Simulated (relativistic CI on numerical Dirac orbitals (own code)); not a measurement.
## Relativistic CI calculation, with input and output: Cu²⁺

Cu²⁺. Computed at this level: Dirac-Coulomb-Breit CI, KLI orbitals optimised for each configuration, model QED (radiative potential, 1s self-energy scaled to tabulated hydrogen-like ionisation energies), valence Slater integrals scaled by 0.8, multiplet model of core-to-valence dipole absorption in a parametric crystal field (relativistic CI on numerical Dirac orbitals, in-house).

## Input file
```
atom Cu  Z=29  charge=2  electrons=27
nucleus A=63  rms_radius_fm=3.8823
hamiltonian dirac-coulomb  breit=on  qed=on  c_scale=1
orbitals kli  potential=per-configuration
slater_scale 0.8
correlation none
mixing on
configurations
  [Ar] 3d9
  [He] 2s2 2p5 3s2 3p6 3d10
end
absorption L2,3 T=300 lorentz=0.4 gauss=0.3
crystal_field Oh 10Dq=16950
```

The run was one of a batch that the task file lists, launched with:
```bash
python <driver script> task.json out
```

The program writes its results to a structured record and prints no log; tables and figures of this report are taken from that record.

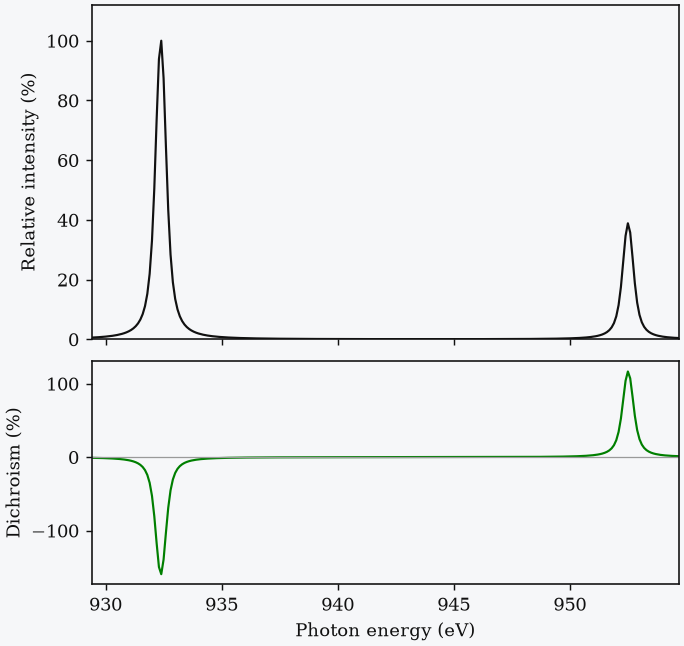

**Figure 1.** L₂,₃ X-ray absorption of Cu²⁺, [Ar] 3d⁹, in a field of Oh symmetry with 10Dq = 16,950 cm⁻¹. Multiplet model: relativistic Dirac–Coulomb–Breit theory, one configuration a step, Slater integrals scaled by 0.8, 300 K, Voigt broadening (Lorentzian 0.4 eV, Gaussian 0.3 eV full widths), computed with a radial Dirac CI code. Dichroism is for the ground state at zero temperature, magnetised by an exchange field of 10 meV on Sz. The main maxima lie at 932.4 eV (100) and 952.5 eV (39), heights in % of the largest; the centroid is at 938.0 eV. The lower edge holds 0.72 of the intensity (branching ratio, edges parted at 942 eV), and the core spin-orbit splitting of the orbitals is 21.1 eV. The ground state has S = 0.50. The circular dichroism (Δm = −1 less Δm = +1) is largest at 932.4 eV, −159 % of the isotropic maximum; its integrals over the lower and upper edge are −0.383 and 0.279 of the sum over the three polarisations. The magnetised ground state has ⟨Lz⟩ = −0.18 and ⟨Sz⟩ = −0.50.

## Key numbers

- outcome: converged
- hardware: 1 CPU thread, shared host

## Remarks

Limits: free-ion energies, so absolute edge positions are off by a few eV from solids.
